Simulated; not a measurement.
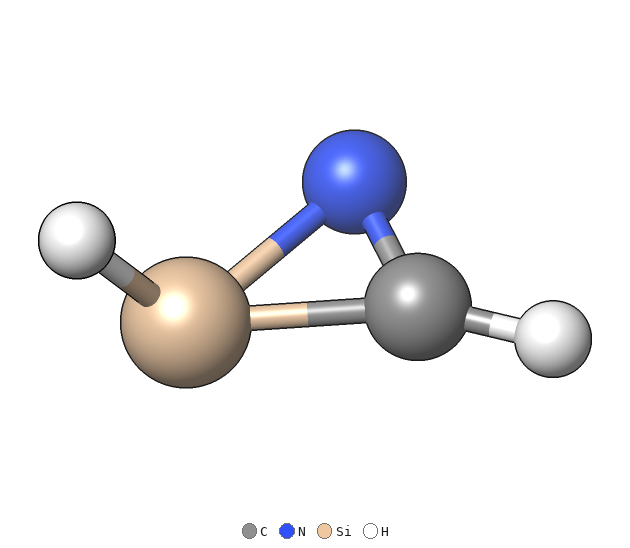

Source: calculation with the program.

Ball-and-stick drawing of a structure. Every bond is drawn as one stick, whatever its order.

Charge 0, doublet.

Count the atoms of each element.

CH₂NSi, 5 atoms: 1 carbon, 2 hydrogen, 1 nitrogen and 1 silicon.

Count the bonded pairs by element.

1 C–N, 1 Si–H, 1 N–Si, 1 C–H, 1 C–Si. Sticks follow a distance rule.

How many sets of symmetry-equivalent atoms are there?

5: 1 C, 1 N, 1 Si, 1 H, 1 H.

Give the symmetry (Schoenflies symbol).

C1.

Cost: the PBE0-D4/def2-TZVP run behind this (5 atoms in its input) took 25 s of wall time on 2 threads of Arm Neoverse V2. The host was shared, and the program was a development build.
